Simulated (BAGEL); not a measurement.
# AlH2SF (SMILES [F][AlH][SH]): a chain of runs

We compute the energy (HF/cc-pVDZ), then a geometry optimisation (CASSCF(2,2)/cc-pVDZ) of AlH2SF. 

The results are computed with BAGEL 1.2.2.

## (1) The system as given

AlH2SF has 5 atoms, charge 0, and is taken as a singlet. As SMILES, `[F][AlH][SH]`. The shape is that of a PBE0-D4/def2-TZVP optimisation. This is one conformer, not always the lowest.

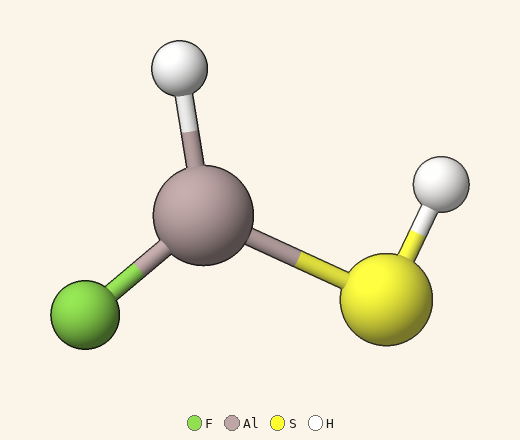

Viewed from a chosen angle; fluorine green, aluminium light grey, sulfur yellow, hydrogen white.

## (2) The energy at HF/cc-pVDZ (density fitting with cc-pvtz-jkfit) (run 1)

Contents of job.json:

```json
{ "bagel": [

{
  "title": "molecule",
  "basis": "cc-pvdz.json",
  "df_basis": "cc-pvtz-jkfit",
  "geometry": [
    { "atom": "F", "xyz": [    -2.27428539,    -2.90224138,     1.65823467 ] },
    { "atom": "Al", "xyz": [    -0.97113026,    -0.58411435,     0.04686521 ] },
    { "atom": "S", "xyz": [     2.90280830,     0.34506399,     1.00816889 ] },
    { "atom": "H", "xyz": [    -2.53431171,     0.81333812,    -2.05073079 ] },
    { "atom": "H", "xyz": [     2.97121639,     2.18868080,    -0.74096161 ] }
  ]
},

{
  "title": "hf",
  "charge": 0
},

{
  "title": "print",
  "file": "orbitals.molden",
  "orbitals": true
}

]}
```

The basis set cc-pVDZ is read from a file made from the Basis Set Exchange's data (not shown).

Launch:

```sh
$ BAGEL_NUM_THREADS=1 BAGEL job.json > job.out
```

What it wrote:

```text
* using 1 threads per process

  ===============================================================
  ===============================================================

  *** Geometry ***

  { "atom" : "F", "xyz" : [     -2.274285,     -2.902241,      1.658235 ] },
  { "atom" : "Al", "xyz" : [     -0.971130,     -0.584114,      0.046865 ] },
  { "atom" : "S", "xyz" : [      2.902808,      0.345064,      1.008169 ] },
  { "atom" : "H", "xyz" : [     -2.534312,      0.813338,     -2.050731 ] },
  { "atom" : "H", "xyz" : [      2.971216,      2.188681,     -0.740962 ] },

  Number of auxiliary basis functions:      381

  Since a DF basis is specified, we compute 2- and 3-index integrals:
    o Being stored without compression. Storage requirement is 0.011 GB

  Number of basis functions:       60
  Number of electrons      :       40

    * METHOD: MOLECULE                             0.09

  *** RHF ***

  === Nuclear Repulsion ===
   130.7631621367

      * DIIS with orbital gradients will be used.

  === RHF iteration (cc-pvdz.json) ===
      0       -740.01540440          0.01678826           0.02
      1       -740.11085605          0.01159931           0.02
      2       -740.16931387          0.00136502           0.02
      3       -740.17039125          0.00027046           0.02
      4       -740.17043614          0.00008165           0.02
      5       -740.17044080          0.00001785           0.03
      6       -740.17044106          0.00000442           0.02
      7       -740.17044107          0.00000130           0.02
      8       -740.17044107          0.00000042           0.02
      9       -740.17044107          0.00000015           0.02
     10       -740.17044107          0.00000005           0.02
     11       -740.17044107          0.00000002           0.02
     12       -740.17044107          0.00000000           0.02
    * SCF iteration converged.

    * Permanent dipole moment:
           (   -0.028386,    -0.672191,     0.635291) a.u.

    * METHOD: HF                                   0.37

    * METHOD: PRINT                                0.01

  ===============================================================
```

Run time: 0.64 s. Hardware: 1 thread of Arm Neoverse V2, shared host; peak memory 0.23 GiB.

## (3) A geometry optimisation at CASSCF(2,2)/cc-pVDZ (density fitting with cc-pvtz-jkfit) (run 2)

Contents of job.json:

```json
{ "bagel": [

{
  "title": "molecule",
  "basis": "cc-pvdz.json",
  "df_basis": "cc-pvtz-jkfit",
  "geometry": [
    { "atom": "F", "xyz": [ -2.27428539, -2.90224138,  1.65823467 ] },
    { "atom": "Al", "xyz": [ -0.97113026, -0.58411435,  0.04686521 ] },
    { "atom": "S", "xyz": [  2.90280830,  0.34506399,  1.00816889 ] },
    { "atom": "H", "xyz": [ -2.53431171,  0.81333812, -2.05073079 ] },
    { "atom": "H", "xyz": [  2.97121639,  2.18868080, -0.74096161 ] }
  ]
},
{ "title": "hf" },
{
  "title": "optimize",
  "internal": false,
  "maxiter": 40,
  "method": [
    {
      "title": "casscf",
      "nstate": 1,
      "nact": 2,
      "nclosed": 19,
      "active": [13, 24],
      "maxiter": 200,
      "natocc": true
    }
  ]
}

]}
```

The basis set cc-pVDZ is read from a file made from the Basis Set Exchange's data (not shown).

Launch:

```sh
$ BAGEL_NUM_THREADS=1 BAGEL job.json > job.out
```

What it wrote:

```text
* using 1 threads per process

  ===============================================================
  ===============================================================

  *** Geometry ***

  { "atom" : "F", "xyz" : [     -2.274285,     -2.902241,      1.658235 ] },
  { "atom" : "Al", "xyz" : [     -0.971130,     -0.584114,      0.046865 ] },
  { "atom" : "S", "xyz" : [      2.902808,      0.345064,      1.008169 ] },
  { "atom" : "H", "xyz" : [     -2.534312,      0.813338,     -2.050731 ] },
  { "atom" : "H", "xyz" : [      2.971216,      2.188681,     -0.740962 ] },

  Number of auxiliary basis functions:      381

  Since a DF basis is specified, we compute 2- and 3-index integrals:
    o Being stored without compression. Storage requirement is 0.011 GB

  Number of basis functions:       60
  Number of electrons      :       40

    * METHOD: MOLECULE                             0.09

[... 13 lines left out ...]
    * SCF iteration converged.
[... 1 line left out ...]
    * Permanent dipole moment:
[... 28 lines left out ...]
    * Second-order optimization converged. *
[... 9 lines left out ...]
     * ci vector, state   0, <S^2> = 0.0000
[... 27 lines left out ...]
  === Convergence status ===

                         Maximum     Tolerance   Converged?
  * Gradient            0.014062      0.000300           No
  * Displacement        0.014050      0.001200           No
  * Energy change    -740.186000      0.000001           No

  *** Geometry optimization started ***
     iter         energy               grad rms       time

      1       -740.18600007          0.00760408        2.44
      2       -740.18659306          0.00314025        2.29
      3       -740.18675891          0.00151320        2.06
[... 11 lines of this table left out ...]
     15       -740.18705341          0.00000587        2.02

  *** Geometry ***

  { "atom" : "F", "xyz" : [     -2.309790,     -2.933048,      1.670929 ] },
  { "atom" : "Al", "xyz" : [     -0.986937,     -0.573300,      0.028854 ] },
  { "atom" : "S", "xyz" : [      2.927649,      0.349873,      1.015290 ] },
  { "atom" : "H", "xyz" : [     -2.558227,      0.811072,     -2.060134 ] },
  { "atom" : "H", "xyz" : [      3.122705,      2.250680,     -0.725611 ] },

    * METHOD: OPTIMIZE                            33.25

  ===============================================================
```

It took 34 s on 1 thread of Arm Neoverse V2, shared host; peak memory 0.23 GiB.

Steps, from the record of the run:

| step | energy from the first frame kept (eV) | largest force (eV/Å) |
| --- | --- | --- |
| 0 | 0.0000 | 0.9747 |
| 1 | -0.0161 | 0.3934 |
| 2 | -0.0206 | 0.1778 |
| 3 | -0.0230 | 0.1319 |
| 4 | -0.0250 | 0.1395 |
| 5 | -0.0263 | 0.0997 |
| 6 | -0.0273 | 0.0685 |
| 7 | -0.0278 | 0.0385 |
| 8 | -0.0278 | 0.0387 |
| 9 | -0.0280 | 0.0486 |
| 10 | -0.0285 | 0.0232 |
| 11 | -0.0285 | 0.0198 |
| 12 | -0.0255 | 0.0784 |
| 13 | -0.0287 | 0.0206 |
| 14 | -0.0287 | 0.0008 |

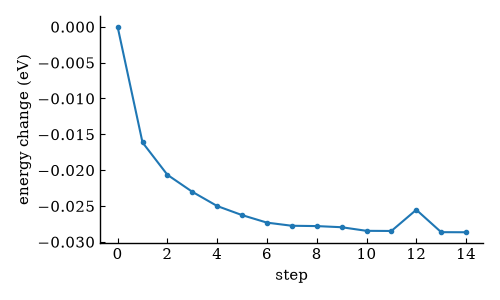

Energy along the run.

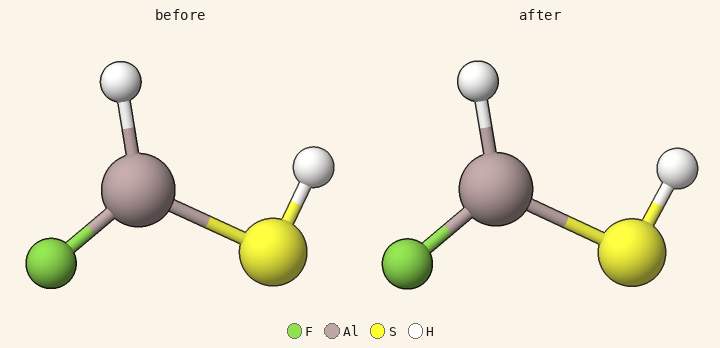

Before and after, at one scale.

After the run. Bond lengths: F1–Al2 1.675 Å, Al2–S3 2.191 Å, Al2–H4 1.565 Å, S3–H5 1.368 Å. Angles: F1–Al2–S3 116.0°, F1–Al2–H4 119.6°, S3–Al2–H4 124.5°, Al2–S3–H5 94.3°.

## (4) Summary of results

```
                                           quantity          value
                    run 1, HF/cc-pVDZ: total energy  -740.17044 Eh
                   run 1, HF/cc-pVDZ: dipole moment         2.35 D
                     run 1, HF/cc-pVDZ: HOMO energy      -10.80 eV
                     run 1, HF/cc-pVDZ: LUMO energy        1.78 eV
                   run 1, HF/cc-pVDZ: HOMO–LUMO gap       12.58 eV
run 2, CASSCF(2,2)/cc-pVDZ: total energy at the end  -740.18705 Eh
```

**Reading.** The optimisation (run 2, CASSCF(2,2)/cc-pVDZ) took 15 steps and changed the energy by -0.029 eV.
